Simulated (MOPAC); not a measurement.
Run report: C5H12O, geometry relaxation (part 1 of 2)

C5H12O (3-methyl-1-butanol), computed with RM1, RHF (MOPAC 23.2.5).

The geometry comes from this level: PBE0-D4/def2-TZVP.

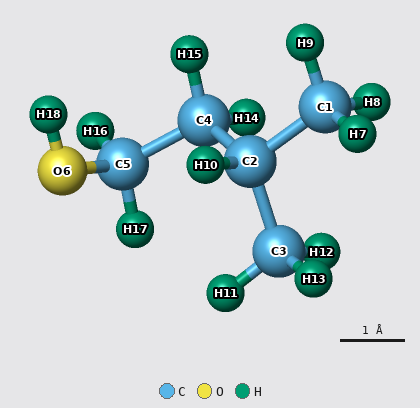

The input geometry (ball-and-stick view, seen at a tilt; atoms are numbered from 1 in the order of the input).

Results in brief

| quantity | value |
| --- | --- |
| outcome | converged |
| total energy | −40.969331 hartree |
| dispersion energy | 0.000000 hartree |
| heat of formation | −73.32 kcal/mol |
| basis functions | 36 |
| largest force | 0.061 eV/Å |
| HOMO | −10.73 eV |
| LUMO | 3.71 eV |
| dipole moment | 1.58 D |
| hardware | 1 thread of Arm Neoverse N1, 98 GiB of memory available, shared host |
| peak memory | 0.071 GiB |

Remarks

These settings are looser than, or depart from, a standard set-up, so the numbers are not reference values for this system. MOPAC's energies along a path are heats of formation.

Input file (input.mop)
```
RM1 DISP BFGS CYCLES=400 GNORM=5 AUX(PRECISION=6) THREADS=1
C5H12O charge 0

C      0.665220 1    -0.849030 1     1.713110 1
C     -0.159960 1    -0.211150 1     0.605360 1
C     -1.164260 1    -1.205570 1     0.041340 1
C      0.757040 1     0.354030 1    -0.476100 1
C      0.059340 1     1.144540 1    -1.566740 1
O     -0.688330 1     2.238480 1    -1.073170 1
H      0.027370 1    -1.221630 1     2.518620 1
H      1.243040 1    -1.696480 1     1.329490 1
H      1.371520 1    -0.135960 1     2.147090 1
H     -0.720750 1     0.628070 1     1.032860 1
H     -1.830010 1    -0.744920 1    -0.691010 1
H     -0.651870 1    -2.042320 1    -0.445600 1
H     -1.789310 1    -1.618890 1     0.836790 1
H      1.315110 1    -0.465990 1    -0.947290 1
H      1.511280 1     0.998100 1    -0.003580 1
H      0.799640 1     1.480310 1    -2.306060 1
H     -0.658860 1     0.517500 1    -2.099790 1
H     -0.086200 1     2.830890 1    -0.615330 1
```

Launch command:
```bash
mopac input.mop
```

What the program printed
```
MOPAC v23.2.5
RM1 CALCULATION RESULTS

 *  RM1        - The RM1 Hamiltonian to be used
 *  BFGS       - USE THE BFGS GEOMETRY OPTIMIZER
 *  THREADS=1  - MULTI-THREADING NOT USED
 *  CYCLES=    - DO A MAXIMUM OF 400 STEPS
 *  GNORM      - EXIT WHEN GRADIENT NORM DROPS BELOW 5.000
 *  AUX        - OUTPUT AUXILIARY INFORMATION
 *  DISP       - PRINT DISPERSION AND HYDROGEN BOND ENERGIES
RM1 DISP BFGS CYCLES=400 GNORM=5 AUX(PRECISION=6) THREADS=1
 C5H12O charge 0

   ATOM   CHEMICAL          X               Y               Z
  NUMBER   SYMBOL      (ANGSTROMS)     (ANGSTROMS)     (ANGSTROMS)

     1       C          0.66522000  *  -0.84903000  *   1.71311000  *
     2       C         -0.15996000  *  -0.21115000  *   0.60536000  *
     3       C         -1.16426000  *  -1.20557000  *   0.04134000  *
     4       C          0.75704000  *   0.35403000  *  -0.47610000  *
     5       C          0.05934000  *   1.14454000  *  -1.56674000  *
     6       O         -0.68833000  *   2.23848000  *  -1.07317000  *
     7       H          0.02737000  *  -1.22163000  *   2.51862000  *
     8       H          1.24304000  *  -1.69648000  *   1.32949000  *
     9       H          1.37152000  *  -0.13596000  *   2.14709000  *
    10       H         -0.72075000  *   0.62807000  *   1.03286000  *
    11       H         -1.83001000  *  -0.74492000  *  -0.69101000  *
    12       H         -0.65187000  *  -2.04232000  *  -0.44560000  *
    13       H         -1.78931000  *  -1.61889000  *   0.83679000  *
    14       H          1.31511000  *  -0.46599000  *  -0.94729000  *
    15       H          1.51128000  *   0.99810000  *  -0.00358000  *
    16       H          0.79964000  *   1.48031000  *  -2.30606000  *
    17       H         -0.65886000  *   0.51750000  *  -2.09979000  *
    18       H         -0.08620000  *   2.83089000  *  -0.61533000  *

          CARTESIAN COORDINATES

    NO.       ATOM           X           Y           Z

     1         C          0.6652     -0.8490      1.7131
     2         C         -0.1600     -0.2112      0.6054
     3         C         -1.1643     -1.2056      0.0413
     4         C          0.7570      0.3540     -0.4761
     5         C          0.0593      1.1445     -1.5667
     6         O         -0.6883      2.2385     -1.0732
     7         H          0.0274     -1.2216      2.5186
     8         H          1.2430     -1.6965      1.3295
     9         H          1.3715     -0.1360      2.1471
    10         H         -0.7208      0.6281      1.0329
    11         H         -1.8300     -0.7449     -0.6910
    12         H         -0.6519     -2.0423     -0.4456
    13         H         -1.7893     -1.6189      0.8368
    14         H          1.3151     -0.4660     -0.9473
    15         H          1.5113      0.9981     -0.0036
    16         H          0.7996      1.4803     -2.3061
    17         H         -0.6589      0.5175     -2.0998
    18         H         -0.0862      2.8309     -0.6153

           Empirical Formula: C5 H12 O  =    18 atoms

      MOLECULAR POINT GROUP   :   C1

      RHF CALCULATION, NO. OF DOUBLY OCCUPIED LEVELS = 19

          Geometry optimization using BFGS
 CYCLE:     1 TIME:   0.008 TIME LEFT:  2.00D  GRAD.:    30.652 HEAT: -72.72447
 CYCLE:     2 TIME:   0.000 TIME LEFT:  2.00D  GRAD.:    24.055 HEAT: -72.90347
 CYCLE:     3 TIME:   0.008 TIME LEFT:  2.00D  GRAD.:    19.235 HEAT: -72.98236
 CYCLE:     4 TIME:   0.000 TIME LEFT:  2.00D  GRAD.:    20.169 HEAT: -73.04187
 CYCLE:     5 TIME:   0.008 TIME LEFT:  2.00D  GRAD.:     9.038 HEAT: -73.19332
 CYCLE:     6 TIME:   0.000 TIME LEFT:  2.00D  GRAD.:     9.543 HEAT: -73.23576
 CYCLE:     7 TIME:   0.000 TIME LEFT:  2.00D  GRAD.:     6.965 HEAT: -73.28585
 CYCLE:     8 TIME:   0.008 TIME LEFT:  2.00D  GRAD.:     5.929 HEAT: -73.30786
 TEST ON GRADIENT SATISFIED
PETERS TEST SATISFIED

 -------------------------------------------------------------------------------
 RM1 DISP BFGS CYCLES=400 GNORM=5 AUX(PRECISION=6) THREADS=1
 C5H12O charge 0

     PETERS TEST WAS SATISFIED IN BFGS OPTIMIZATION
     SCF FIELD WAS ACHIEVED

                              RM1 CALCULATION

          FINAL HEAT OF FORMATION =        -73.32424 KCAL/MOL =    -306.78863 KJ/MOL

          TOTAL ENERGY            =     -25708.64356 KCAL/MOL = ELECTRONIC ENERGY + CORE-CORE REPULSION
          ENERGY OF ATOMS         =      25635.31932 KCAL/MOL
                              SUM =        -73.32424 KCAL/MOL
          DISPERSION ENERGY       =          0.00000 KCAL/MOL
                              SUM =        -73.32424 KCAL/MOL = FINAL HEAT OF FORMATION

          TOTAL ENERGY            =      -1114.83230 EV
          ELECTRONIC ENERGY       =      -4731.73707 EV
          CORE-CORE REPULSION     =       3616.90477 EV
          COSMO AREA              =        141.00 SQUARE ANGSTROMS
          COSMO VOLUME            =        134.59 CUBIC ANGSTROMS

          GRADIENT NORM           =          2.99785          =       0.70660 PER ATOM
          IONIZATION POTENTIAL    =         10.727790 EV
          HOMO LUMO ENERGIES (EV) =        -10.728  3.715
          NO. OF FILLED LEVELS    =         19
          MOLECULAR WEIGHT        =         88.1492         POINT GROUP:  C1

          MOLECULAR DIMENSIONS (Angstroms)

            Atom       Atom       Distance
            H    16    H     7     5.61548
            H    12    H    18     4.17155
            H     9    H    11     3.37429

          SCF CALCULATIONS        =         14

          WALL-CLOCK TIME         =      0.055 SECONDS
          COMPUTATION TIME        =      0.052 SECONDS

       FINAL  POINT  AND  DERIVATIVES

   PARAMETER     ATOM    TYPE            VALUE        GRADIENT
      1          1  C    CARTESIAN X     0.658003     -0.150037  KCAL/ANGSTROM
      2          1  C    CARTESIAN Y    -0.841264     -0.532208  KCAL/ANGSTROM
      3          1  C    CARTESIAN Z     1.706418     -0.903278  KCAL/ANGSTROM
      4          2  C    CARTESIAN X    -0.172360     -0.487607  KCAL/ANGSTROM
      5          2  C    CARTESIAN Y    -0.180212     -0.266439  KCAL/ANGSTROM
      6          2  C    CARTESIAN Z     0.608432      0.479038  KCAL/ANGSTROM
      7          3  C    CARTESIAN X    -1.156062      0.086098  KCAL/ANGSTROM
      8          3  C    CARTESIAN Y    -1.196729      0.183740  KCAL/ANGSTROM
      9          3  C    CARTESIAN Z     0.041771      0.545780  KCAL/ANGSTROM
     10          4  C    CARTESIAN X     0.773853     -0.197310  KCAL/ANGSTROM
     11          4  C    CARTESIAN Y     0.358072      0.678088  KCAL/ANGSTROM
     12          4  C    CARTESIAN Z    -0.467064      0.570126  KCAL/ANGSTROM
     13          5  C    CARTESIAN X     0.058524     -0.221968  KCAL/ANGSTROM
     14          5  C    CARTESIAN Y     1.150046      0.044500  KCAL/ANGSTROM
     15          5  C    CARTESIAN Z    -1.566705      0.117182  KCAL/ANGSTROM
     16          6  O    CARTESIAN X    -0.682919     -0.003613  KCAL/ANGSTROM
     17          6  O    CARTESIAN Y     2.219536      0.846858  KCAL/ANGSTROM
     18          6  O    CARTESIAN Z    -1.068420     -1.067152  KCAL/ANGSTROM
     19          7  H    CARTESIAN X     0.034203      0.566804  KCAL/ANGSTROM
     20          7  H    CARTESIAN Y    -1.223823     -0.021398  KCAL/ANGSTROM
     21          7  H    CARTESIAN Z     2.526655      0.142507  KCAL/ANGSTROM
     22          8  H    CARTESIAN X     1.242569      0.013299  KCAL/ANGSTROM
     23          8  H    CARTESIAN Y    -1.693977      0.150326  KCAL/ANGSTROM
     24          8  H    CARTESIAN Z     1.332414      0.001183  KCAL/ANGSTROM
     25          9  H    CARTESIAN X     1.374260      0.094881  KCAL/ANGSTROM
     26          9  H    CARTESIAN Y    -0.143453      0.072977  KCAL/ANGSTROM
     27          9  H    CARTESIAN Z     2.164333     -0.198729  KCAL/ANGSTROM
     28         10  H    CARTESIAN X    -0.748961      0.050521  KCAL/ANGSTROM
     29         10  H    CARTESIAN Y     0.674101     -0.156714  KCAL/ANGSTROM
     30         10  H    CARTESIAN Z     1.048056      0.018017  KCAL/ANGSTROM
     31         11  H    CARTESIAN X    -1.843587     -0.128329  KCAL/ANGSTROM
     32         11  H    CARTESIAN Y    -0.755009     -0.197968  KCAL/ANGSTROM
     33         11  H    CARTESIAN Z    -0.692863      0.225369  KCAL/ANGSTROM
     34         12  H    CARTESIAN X    -0.659876     -0.405143  KCAL/ANGSTROM
     35         12  H    CARTESIAN Y    -2.045524     -1.331741  KCAL/ANGSTROM
     36         12  H    CARTESIAN Z    -0.452490     -0.247418  KCAL/ANGSTROM
     37         13  H    CARTESIAN X    -1.795653     -0.374727  KCAL/ANGSTROM
     38         13  H    CARTESIAN Y    -1.625833     -0.016516  KCAL/ANGSTROM
     39         13  H    CARTESIAN Z     0.828099     -0.094135  KCAL/ANGSTROM
     40         14  H    CARTESIAN X     1.341772      0.300579  KCAL/ANGSTROM
     41         14  H    CARTESIAN Y    -0.474177      0.493851  KCAL/ANGSTROM
     42         14  H    CARTESIAN Z    -0.933298      0.372593  KCAL/ANGSTROM
     43         15  H    CARTESIAN X     1.558490      0.639257  KCAL/ANGSTROM
     44         15  H    CARTESIAN Y     0.992712     -0.251777  KCAL/ANGSTROM
     45         15  H    CARTESIAN Z     0.000467      0.081895  KCAL/ANGSTROM
     46         16  H    CARTESIAN X     0.800103      0.416096  KCAL/ANGSTROM
     47         16  H    CARTESIAN Y     1.486678      0.032863  KCAL/ANGSTROM
     48         16  H    CARTESIAN Z    -2.331345      0.437876  KCAL/ANGSTROM
     49         17  H    CARTESIAN X    -0.686966     -0.098253  KCAL/ANGSTROM
     50         17  H    CARTESIAN Y     0.537826      0.055388  KCAL/ANGSTROM
     51         17  H    CARTESIAN Z    -2.117939     -0.099838  KCAL/ANGSTROM
     52         18  H    CARTESIAN X    -0.081289     -0.100550  KCAL/ANGSTROM
     53         18  H    CARTESIAN Y     2.806044      0.216170  KCAL/ANGSTROM
     54         18  H    CARTESIAN Z    -0.599661     -0.381018  KCAL/ANGSTROM

   ATOM   CHEMICAL          X               Y               Z
  NUMBER   SYMBOL      (ANGSTROMS)     (ANGSTROMS)     (ANGSTROMS)

     1       C          0.65800259  *  -0.84126358  *   1.70641754  *
     2       C         -0.17235989  *  -0.18021180  *   0.60843217  *
     3       C         -1.15606183  *  -1.19672898  *   0.04177130  *
     4       C          0.77385329  *   0.35807225  *  -0.46706444  *
     5       C          0.05852441  *   1.15004639  *  -1.56670543  *
     6       O         -0.68291852  *   2.21953617  *  -1.06841971  *
     7       H          0.03420326  *  -1.22382253  *   2.52665497  *
     8       H          1.24256905  *  -1.69397729  *   1.33241374  *
     9       H          1.37426030  *  -0.14345304  *   2.16433289  *
    10       H         -0.74896134  *   0.67410120  *   1.04805616  *
    11       H         -1.84358749  *  -0.75500911  *  -0.69286339  *
    12       H         -0.65987550  *  -2.04552396  *  -0.45248995  *
    13       H         -1.79565262  *  -1.62583281  *   0.82809895  *
    14       H          1.34177242  *  -0.47417740  *  -0.93329825  *
    15       H          1.55849019  *   0.99271164  *   0.00046733  *
    16       H          0.80010308  *   1.48667822  *  -2.33134466  *
    17       H         -0.68696642  *   0.53782609  *  -2.11793925  *
    18       H         -0.08128869  *   2.80604373  *  -0.59966127  *

                             CARTESIAN COORDINATES

   1    C        0.658002587    -0.841263582     1.706417544
   2    C       -0.172359887    -0.180211797     0.608432174
   3    C       -1.156061833    -1.196728981     0.041771297
   4    C        0.773853287     0.358072249    -0.467064443
   5    C        0.058524415     1.150046390    -1.566705427
   6    O       -0.682918519     2.219536170    -1.068419705
   7    H        0.034203256    -1.223822528     2.526654967
   8    H        1.242569050    -1.693977294     1.332413739
   9    H        1.374260298    -0.143453042     2.164332886
  10    H       -0.748961342     0.674101196     1.048056157
  11    H       -1.843587486    -0.755009110    -0.692863394
  12    H       -0.659875504    -2.045523964    -0.452489949
  13    H       -1.795652615    -1.625832807     0.828098954
  14    H        1.341772420    -0.474177405    -0.933298246
  15    H        1.558490190     0.992711636     0.000467334
  16    H        0.800103078     1.486678222    -2.331344663
  17    H       -0.686966416     0.537826092    -2.117939253
  18    H       -0.081288690     2.806043733    -0.599661271

           Empirical Formula: C5 H12 O  =    18 atoms

      MOLECULAR POINT GROUP   :   C1

                  EIGENVALUES
 -37.31839 -34.44110 -28.57082 -26.90776 -23.24653 -20.13473 -17.37292 -16.06735
 -15.50555 -14.83046 -14.42544 -13.40627 -12.75734 -12.45968 -12.16175 -11.97213
 -11.45822 -11.29991 -10.72779   3.71538   3.83269   4.04265   4.09791   4.34392
   4.50919   4.62775   4.75771   4.88094   4.97033   5.05099   5.17157   5.22128
   5.42916   5.61497   5.70334   6.26466

              NET ATOMIC CHARGES AND DIPOLE CONTRIBUTIONS
```
